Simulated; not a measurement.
# Band-structure calculation of MoWSe2S2

System: MoWSe2S2 (slab, 6 atoms in the cell).
Method: DFT, PBE with spin-orbit coupling, plane waves, PAW.

The geometry comes from this level: r2scan-rvv10. Figures and captions count atoms from 1; the log counts them from 0 in places.

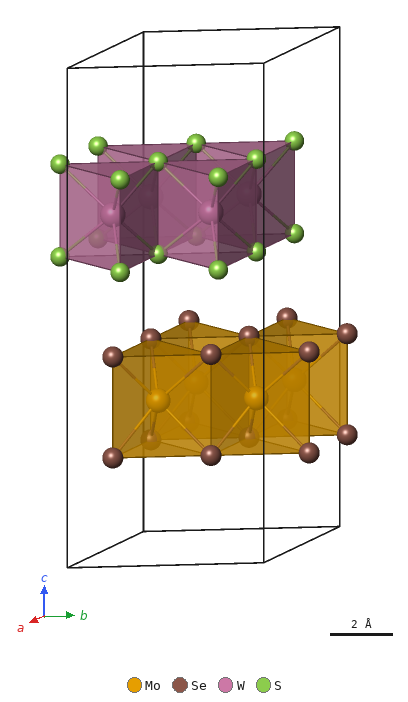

*The input geometry (polyhedral view of the 2 × 2 repeat of the cell, with the vacuum cut short, seen slightly off an axis; polyhedra are completed across the faces of the cell). An atom can appear more than once, as a periodic image.*

Results in brief

- outcome: converged
- electrons treated: 72
- free energy: −28113.6506 eV
- Fermi energy: −4.692 eV
- gap on the k-point mesh: 0.95 eV
- net moment of the cell: 0.00 μB
- integrated absolute moment: 0.00 μB
- largest force (length of the vector): 0.317 eV/Å
- hardware: 4 threads of Arm Neoverse V1, 24 GiB of memory available, shared host
- wall time: 1.8 min (CPU time 7 min)
- peak memory: 3.1 GiB

Input file
```yaml
crystal:
  lattice:
    - [3.2317535439, 0.0, 0.0]
    - [-1.6158767719, 2.7987806678, 0.0]
    - [0.0, 0.0, 44.1502933648]
  atoms:
    - { symbol: Mo, position: [0.3333333333, 0.6666666667, 0.2444195464] }
    - { symbol: Se, position: [0.6666666667, 0.3333333333, 0.2825442489] }
    - { symbol: Se, position: [0.6666666667, 0.3333333333, 0.2063265262] }
    - { symbol: W, position: [0.6666666667, 0.3333333333, 0.3897753453] }
    - { symbol: S, position: [0.3333333333, 0.6666666667, 0.4246942079] }
    - { symbol: S, position: [0.3333333333, 0.6666666667, 0.3548322397] }
  periodic: [true, true, false]
kpoints:
  mp_grid: { grid: [12, 12, 1] }
  band_path:
    path: [[0.0, 0.0, 0.0], [0.5, 0.0, 0.0], [0.3333333333, 0.3333333333, 0.0]]
    npoints: 1
hamiltonian:
  xc: pbe
scf:
  occupations: { method: fermi_dirac, width: 0.02 }
  n_extra_bands: 10
magnetization:
  noncollinear: true
  spin_orbit: true
output:
  forces: true
  stress: true
  eigenvalues: true
```

Command:
```bash
dft run input.yaml --threads 4 --pin off --max-ram 5529MiB --backend cpu --events-out ev --progress --plain --runs-dir out
```

What the program printed
```
scf.n_extra_bands = 10 over 72 filled bands (N_el = 72.0): the run solves 82 bands
Engine: dft, aarch64-unknown-linux-gnu
Pseudopotentials: kind: paw_fr
Pseudopotential: Mo, paw_fr, valence charge 14, recommended cutoff 420 eV (normal), Mo.paw#standard-fr
Pseudopotential: Se, paw_fr, valence charge 16, recommended cutoff 420 eV (normal), Se.paw#standard-fr
Pseudopotential: W, paw_fr, valence charge 14, recommended cutoff 420 eV (normal), W.paw#standard-fr
Pseudopotential: S, paw_fr, valence charge 6, recommended cutoff 420 eV (normal), S.paw#standard-fr
Functional definition: PBE
  parameter kappa = 0.804
  parameter beta = 0.06672455060314922
  exchange = pbe_x(kappa = kappa, mu = beta*pi^2/3)
  correlation = pbe_c(beta = beta)
non-collinear run that drives no moment, with spin-orbit: no starting moment large enough to seed its density (crystal.atoms[].spin), no starting occupations that ask for one, no magnetisation constraint and no magnetic field, so the semilocal B_xc is pinned to zero
Crystal: 6 atoms, lattice volume = 399.338 Å³
Basis set: ecut = 420 eV, 7923 PW (Γ), exchange–correlation on 48×48×600 points (8 copies of the dense FFT grid, shifted against one another)
Bands: 82, of which v1, the nominal top of the filled ones, is band 72 counted from 1 (71 counted from 0)
Symmetry: 6 space group operations + 6 with time reversal
Magnetic group: BNS 156.50 (UNI 1280), of the structure as read, at distance tolerance 7.4e-5 Å
k-points: 19 of 144 (time reversal used)
Projection manifold: j_resolved (fully-relativistic pseudo-atomic orbitals)
Non-local potential: Mo, projectors of the file, l = 0: 3, l = 1: 4, l = 2: 4, l = 3: 2
Non-local potential: Se, projectors of the file, l = 0: 2, l = 1: 4, l = 2: 6, l = 3: 2
Non-local potential: W, projectors of the file, l = 0: 3, l = 1: 4, l = 2: 4, l = 3: 2
Non-local potential: S, projectors of the file, l = 0: 2, l = 1: 4, l = 2: 4
PAW form: soft (Blöchl's): semilocal exchange-correlation on the pseudo side does not see the compensation charge
PAW one-centre angular grid: Mo, 590 points (default); XC on 64 Gauss nodes
PAW one-centre angular grid: Se, 590 points (default); XC on 96 Gauss nodes
PAW one-centre angular grid: W, 590 points (default); XC on 64 Gauss nodes
PAW one-centre angular grid: S, 110 points (default); XC on 64 Gauss nodes
Initial wavefunctions: pseudopotential atomic-orbital guess
Functional: x = pbe(κ = 0.804, μ = 0.2195149727645171), c = pbe(β = 0.06672455060314922)
SCF iter   1: F=—  HF=-28114.951031 eV  |F-HF|=—  |Δ(HF+E_count)|=         —  Δρ=3.16e-2  dr2=5.20e0  dr2_m=0.00e0 (ungated)  ethr=3.10e-3  |M|=0.00e0 ∫|m|=0.00e0 μB  |m|>n=0.0e0 m-floor=0.0e0 τ_xc=0.0e0  β_m=0.30  ⟨swp⟩=10.9  Hψ=9889  notcnv=0
preconditioner: auto → Resta (q_TF=auto, 2.051 Å⁻¹)  ε∞=2.8  [insulator: Δε(μ)=0.723 eV  Ē_g=8.230 eV  σ=0.020 eV  W_gap=1.00  n_scr=28 (ndim 8)  ℏωp=11.1 eV  f_vac=0.697  D(μ)=0.00/eV (n_scr^D=0)  ε∞_Penn≈2.8  vacuum switching on, ρ_ref=4.9e-3 e/Å³]
spin=Noncollinear: Resta preconditioning applied to the charge; magnetization (m_x, m_y, m_z) channels mix plain (no charge-response kernel on spin).
SCF iter   2: F=—  HF=-28113.972324 eV  |F-HF|=—  |Δ(HF+E_count)|=   9.79e-1  Δρ=1.46e-2  dr2=1.30e0  dr2_m=0.00e0 (ungated)  ethr=3.10e-3  |M|=0.00e0 ∫|m|=0.00e0 μB  |m|>n=0.0e0 m-floor=0.0e0 τ_xc=0.0e0  β_m=0.34  ⟨swp⟩=3.3  Hψ=3137  notcnv=0  defer=61
SCF iter   3: F=—  HF=-28113.745513 eV  |F-HF|=—  |Δ(HF+E_count)|=   2.27e-1  Δρ=1.04e-2  dr2=4.34e-1  dr2_m=0.00e0 (ungated)  ethr=1.81e-3  |M|=0.00e0 ∫|m|=0.00e0 μB  |m|>n=0.0e0 m-floor=0.0e0 τ_xc=0.0e0  β_m=0.56  ⟨swp⟩=3.1  Hψ=2603  notcnv=0  defer=80
SCF iter   4: F=—  HF=-28113.655490 eV  |F-HF|=—  |Δ(HF+E_count)|=   9.00e-2  Δρ=2.75e-3  dr2=6.84e-2  dr2_m=0.00e0 (ungated)  ethr=6.03e-4  |M|=0.00e0 ∫|m|=0.00e0 μB  |m|>n=0.0e0 m-floor=0.0e0 τ_xc=0.0e0  β_m=0.55  ⟨swp⟩=4.3  Hψ=3295  notcnv=0  defer=81
SCF iter   5: F=—  HF=-28113.652227 eV  |F-HF|=—  |Δ(HF+E_count)|=   3.26e-3  Δρ=1.56e-3  dr2=2.19e-2  dr2_m=0.00e0 (ungated)  ethr=9.49e-5  |M|=0.00e0 ∫|m|=0.00e0 μB  |m|>n=0.0e0 m-floor=0.0e0 τ_xc=0.0e0  β_m=0.60  ⟨swp⟩=4.5  Hψ=3507  notcnv=0  defer=78
SCF iter   6: F=—  HF=-28113.652261 eV  |F-HF|=—  |Δ(HF+E_count)|=   3.40e-5  Δρ=8.66e-4  dr2=1.92e-2  dr2_m=0.00e0 (ungated)  ethr=3.04e-5  |M|=0.00e0 ∫|m|=0.00e0 μB  |m|>n=0.0e0 m-floor=0.0e0 τ_xc=0.0e0  β_m=0.46  ⟨swp⟩=4.4  Hψ=3024  notcnv=0  defer=74
SCF iter   7: F=—  HF=-28113.650782 eV  |F-HF|=—  |Δ(HF+E_count)|=   1.48e-3  Δρ=3.05e-4  dr2=8.11e-4  dr2_m=0.00e0 (ungated)  ethr=2.67e-5  |M|=0.00e0 ∫|m|=0.00e0 μB  |m|>n=0.0e0 m-floor=0.0e0 τ_xc=0.0e0  β_m=0.55  ⟨swp⟩=3.1  Hψ=2349  notcnv=0  defer=74
SCF iter   8: F=—  HF=-28113.650752 eV  |F-HF|=—  |Δ(HF+E_count)|=   3.05e-5  Δρ=1.18e-4  dr2=1.05e-4  dr2_m=0.00e0 (ungated)  ethr=1.13e-6  |M|=0.00e0 ∫|m|=0.00e0 μB  |m|>n=0.0e0 m-floor=0.0e0 τ_xc=0.0e0  β_m=0.67  ⟨swp⟩=3.4  Hψ=3061  notcnv=0  defer=74
SCF iter   9: F=—  HF=-28113.650798 eV  |F-HF|=—  |Δ(HF+E_count)|=   4.60e-5  Δρ=9.04e-5  dr2=1.61e-4  dr2_m=0.00e0 (ungated)  ethr=1.46e-7  |M|=0.00e0 ∫|m|=0.00e0 μB  |m|>n=0.0e0 m-floor=0.0e0 τ_xc=0.0e0  β_m=0.55  ⟨swp⟩=3.4  Hψ=3387  notcnv=0  defer=74
SCF iter  10: F=—  HF=-28113.650779 eV  |F-HF|=—  |Δ(HF+E_count)|=   1.85e-5  Δρ=3.25e-5  dr2=5.48e-6  dr2_m=0.00e0 (ungated)  ethr=1.46e-7  |M|=0.00e0 ∫|m|=0.00e0 μB  |m|>n=0.0e0 m-floor=0.0e0 τ_xc=0.0e0  β_m=0.64  ⟨swp⟩=2.5  Hψ=2152  notcnv=0  defer=74
SCF iter  11: F=—  HF=-28113.650577 eV  |F-HF|=—  |Δ(HF+E_count)|=   2.02e-4  Δρ=8.38e-6  dr2=5.81e-7  dr2_m=0.00e0 (ungated)  ethr=7.61e-9  |M|=0.00e0 ∫|m|=0.00e0 μB  |m|>n=0.0e0 m-floor=0.0e0 τ_xc=0.0e0  β_m=0.61  ⟨swp⟩=3.5  Hψ=3489  notcnv=0  defer=74
SCF iter  12: F=—  HF=-28113.650577 eV  |F-HF|=—  |Δ(HF+E_count)|=   8.38e-8  Δρ=5.29e-6  dr2=1.79e-7  dr2_m=0.00e0 (ungated)  ethr=8.06e-10  |M|=0.00e0 ∫|m|=0.00e0 μB  |m|>n=0.0e0 m-floor=0.0e0 τ_xc=0.0e0  β_m=0.66  ⟨swp⟩=3.3  Hψ=2982  notcnv=0  defer=74
SCF iter  13: F=-28113.650577 eV  HF=-28113.650577 eV  |F-HF|=5.04e-8  |Δ(HF+E_count)|=   4.42e-8  Δρ=2.38e-6  dr2=8.31e-8  dr2_m=0.00e0 (ungated)  ethr=1.39e-10  |M|=0.00e0 ∫|m|=0.00e0 μB  |m|>n=0.0e0 m-floor=0.0e0 τ_xc=0.0e0  ⟨swp⟩=18.5  Hψ=9768  notcnv=0
SCF 1 converged in 13 iterations: F = -28113.650577 eV  dr2 = 8.31e-8
  greatest PAW one-centre occupation: 1.000 electrons in one spin orbital (limit 2), on the W atom at site 3 (counted from 0), in its partial waves of l = 0
```

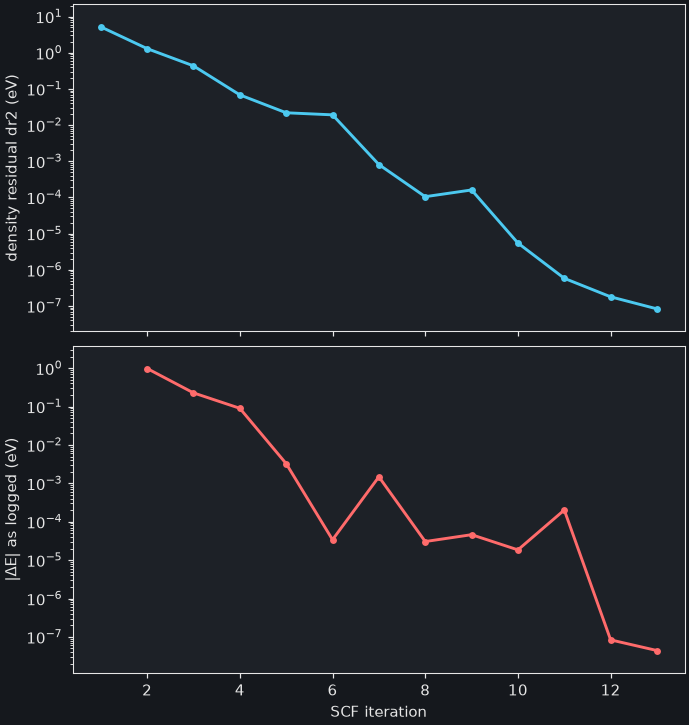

*Convergence of the self-consistent field: density residual dr2 and size of the energy change against the SCF iteration.*

The residual falls almost steadily, with no more than small rises.

```
NSCF: frozen V_eff on 3 k-points
SCF converged after 13 iterations
Magnetization: |M| = 0.0000 μB,  M = (+0.0000, +0.0000, +0.0000) μB
Absolute magnetization: 0.0000 μB (∫|m|)
  site 0: m = (+0.0000, +0.0000, +0.0000) μB, |m| = 0.0000 μB  (R = 1.04 Å)
  site 1: m = (+0.0000, +0.0000, +0.0000) μB, |m| = 0.0000 μB  (R = 1.04 Å)
  site 2: m = (+0.0000, +0.0000, +0.0000) μB, |m| = 0.0000 μB  (R = 1.04 Å)
  site 3: m = (+0.0000, +0.0000, +0.0000) μB, |m| = 0.0000 μB  (R = 1.00 Å)
  site 4: m = (+0.0000, +0.0000, +0.0000) μB, |m| = 0.0000 μB  (R = 1.00 Å)
  site 5: m = (+0.0000, +0.0000, +0.0000) μB, |m| = 0.0000 μB  (R = 1.00 Å)
Free energy (F): -28113.650577 eV
Harris-Foulkes:  -28113.650577 eV  (|F-HF|=5.04e-8)
Internal energy: -28113.650577 eV  (E = F + TS)
E sigma→0 (E₀):  -28113.650577 eV
Fermi energy:    -4.692200 eV
--- Per-component energies (eV) ---
  E_band       = -2237.647461
  E_kinetic    = 1346.270266
  E_local      = -380090.573788  (includes V_loc(G=0)·N_el)
  E_nonlocal   = -995.417829
  E_hartree    = 189092.160348
  E_xc         = -854.923593
  E_vxc        = -841.895859  (∫ρ·V_xc dr)
  E_paw        = -16809.585278  (= ΣΔE_a)
  E_vpaw       = 159.650453  (= ΣTr[D̂ρ^β])
  E_aug_tail   = -0.001231  (compensation charges beyond the density's cutoff)
  E_ewald      = 180198.420527
  E_smearing   = -0.000000  (= −TS)
  E_closure    = -0.000000  (closes the sum)
  Σ components = -28113.650577   (vs F -28113.650577, Δ=0.00e0)
--- Forces (eV/Å), atoms counted from 1 ---
  atom   1  Mo    -0.00000000     0.00000000    -0.01159737
  atom   2  Se     0.00000000    -0.00000000     0.21134762
  atom   3  Se    -0.00000000    -0.00000000    -0.31709398
  atom   4  W      0.00000000    -0.00000000     0.02317937
  atom   5  S      0.00000000     0.00000000     0.27365144
  atom   6  S     -0.00000000    -0.00000000    -0.17950171
  max |Σ_I F_I| component: 1.46e-5 eV/Å
--- 2D stress c σ (N/m, compression-positive) ---
        3.002780       0.000000       0.000000
        0.000000       3.002780       0.000000
        0.000000       0.000000       0.000000
  P = ½ c Tr σ = 3.0028 N/m
--- Band table (eV; the first three rows and the last of 19) ---
  k-point 0: bands = ["-79.5995", "-79.5995", "-66.0060", "-66.0060", "-53.1882", "-53.1882", "-53.1834", "-53.1834", "-53.1511", "-53.1511", "-53.1433", "-53.1433", "-52.3029", "-52.3029", "-52.2987", "-52.2987", "-52.2717", "-52.2717", "-52.2648", "-52.2648", "-52.2547", "-52.2547", "-52.2466", "-52.2466", "-51.0087", "-51.0087", "-41.7649", "-41.7649", "-41.2644", "-41.2644", "-41.1604", "-41.1604", "-39.3482", "-39.3482", "-39.1710", "-39.1710", "-20.4336", "-20.4336", "-19.7292", "-19.7292", "-18.8143", "-18.8143", "-18.6406", "-18.6406", "-12.0281", "-12.0281", "-10.8734", "-10.8734", "-8.9061", "-8.9061", "-8.6577", "-8.6577", "-8.0457", "-8.0457", "-7.6469", "-7.6469", "-7.4389", "-7.4389", "-7.3277", "-7.3277", "-7.3212", "-7.3212", "-6.9600", "-6.9600", "-6.3915", "-6.3915", "-6.1856", "-6.1856", "-5.8257", "-5.8257", "-5.2175", "-5.2175", "-3.0630", "-3.0630", "-3.0008", "-3.0008", "-2.7009", "-2.7009", "-2.6676", "-2.6676", "-2.3289", "-2.3289"]
  k-point 1: bands = ["-79.5986", "-79.5986", "-66.0040", "-66.0040", "-53.1881", "-53.1881", "-53.1833", "-53.1833", "-53.1512", "-53.1510", "-53.1434", "-53.1432", "-52.3027", "-52.3027", "-52.2985", "-52.2985", "-52.2717", "-52.2717", "-52.2648", "-52.2648", "-52.2548", "-52.2546", "-52.2466", "-52.2464", "-51.0123", "-51.0123", "-41.7703", "-41.7703", "-41.2668", "-41.2668", "-41.1759", "-41.1759", "-39.3505", "-39.3504", "-39.1853", "-39.1853", "-20.3266", "-20.3255", "-19.6260", "-19.6252", "-18.7664", "-18.7644", "-18.5943", "-18.5929", "-11.9025", "-11.9019", "-10.7495", "-10.7493", "-9.0952", "-9.0949", "-8.6461", "-8.6455", "-8.3633", "-8.3406", "-7.7791", "-7.7295", "-7.6368", "-7.6350", "-7.5476", "-7.5448", "-7.2117", "-7.2099", "-7.0311", "-6.9932", "-6.4842", "-6.4747", "-6.1783", "-6.1725", "-5.8492", "-5.8281", "-5.3653", "-5.3297", "-3.1589", "-3.1499", "-2.9811", "-2.9717", "-2.8012", "-2.7995", "-2.6682", "-2.6674", "-2.5138", "-2.5125"]
  k-point 2: bands = ["-79.5961", "-79.5961", "-65.9984", "-65.9984", "-53.1877", "-53.1877", "-53.1829", "-53.1829", "-53.1512", "-53.1509", "-53.1434", "-53.1431", "-52.3022", "-52.3021", "-52.2980", "-52.2979", "-52.2718", "-52.2718", "-52.2649", "-52.2649", "-52.2546", "-52.2543", "-52.2465", "-52.2461", "-51.0222", "-51.0222", "-41.7856", "-41.7856", "-41.2791", "-41.2791", "-41.2116", "-41.2116", "-39.3587", "-39.3586", "-39.2216", "-39.2215", "-20.0215", "-20.0193", "-19.3294", "-19.3277", "-18.6355", "-18.6321", "-18.4525", "-18.4501", "-11.5638", "-11.5638", "-10.4243", "-10.4231", "-9.7137", "-9.7131", "-8.9322", "-8.9144", "-8.3866", "-8.3846", "-8.2501", "-8.2331", "-8.1397", "-8.1072", "-8.0793", "-8.0572", "-7.0936", "-7.0814", "-6.9279", "-6.9278", "-6.8524", "-6.8490", "-6.2920", "-6.2836", "-6.0072", "-5.9805", "-5.7738", "-5.7387", "-3.4158", "-3.4018", "-3.1679", "-3.1090", "-3.0267", "-3.0014", "-2.9691", "-2.9129", "-2.7108", "-2.6411"]
  k-point 18: bands = ["-79.5842", "-79.5842", "-65.9718", "-65.9718", "-53.1862", "-53.1858", "-53.1813", "-53.1810", "-53.1510", "-53.1507", "-53.1432", "-53.1426", "-52.2998", "-52.2994", "-52.2955", "-52.2952", "-52.2728", "-52.2719", "-52.2657", "-52.2650", "-52.2536", "-52.2534", "-52.2454", "-52.2451", "-51.0736", "-51.0652", "-41.8720", "-41.8516", "-41.4423", "-41.3971", "-41.3027", "-41.2875", "-39.4309", "-39.3890", "-39.3809", "-39.3667", "-18.2842", "-18.0782", "-17.9656", "-17.9503", "-17.4562", "-17.4241", "-17.4234", "-17.4048", "-11.4494", "-11.3971", "-11.0595", "-11.0210", "-10.6007", "-10.4735", "-10.3823", "-10.1305", "-10.0482", "-9.9758", "-9.7118", "-9.6122", "-9.4659", "-9.3776", "-9.0224", "-8.9692", "-8.6820", "-8.6066", "-8.5020", "-8.3570", "-7.9677", "-7.8720", "-7.5547", "-7.5279", "-6.0161", "-5.5771", "-5.3370", "-5.1626", "-4.2170", "-4.1965", "-3.5551", "-3.5347", "-2.8985", "-2.8756", "-2.2914", "-2.2285", "-2.1140", "-1.9727"]
```

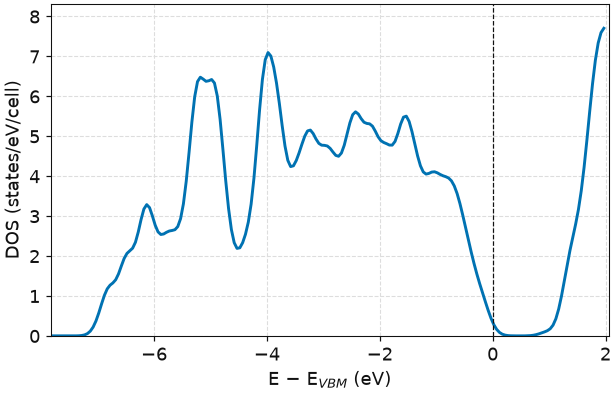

*Density of states (the curve is built from the levels of the k mesh with Gaussians 0.3 eV wide, which also blur the band edges), with energies from the valence-band top.*

There is a gap of 0.95 eV on the k-point mesh. The curves stop near 1.5 eV above the Fermi level, where the computed bands end. Small ripples come from the finite k-point mesh.

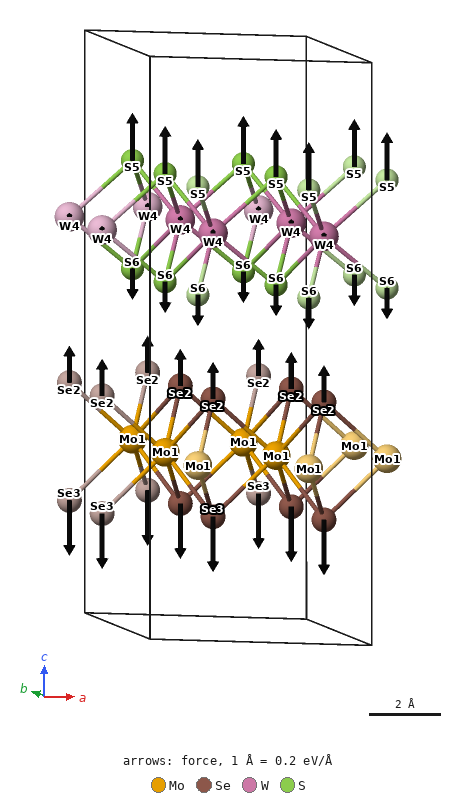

*Forces on the atoms as black arrows (ball-and-stick view of the 2 × 2 repeat of the cell, with the vacuum cut short, seen slightly off an axis; neighbours outside the cell are drawn fainter; atoms are numbered from 1 in the order of the input); the smallest are left out.*

The largest act on Se3 (0.32 eV/Å); S5 (0.27 eV/Å); Se2 (0.21 eV/Å); S6 (0.18 eV/Å). The geometry is not a stationary point of this energy.
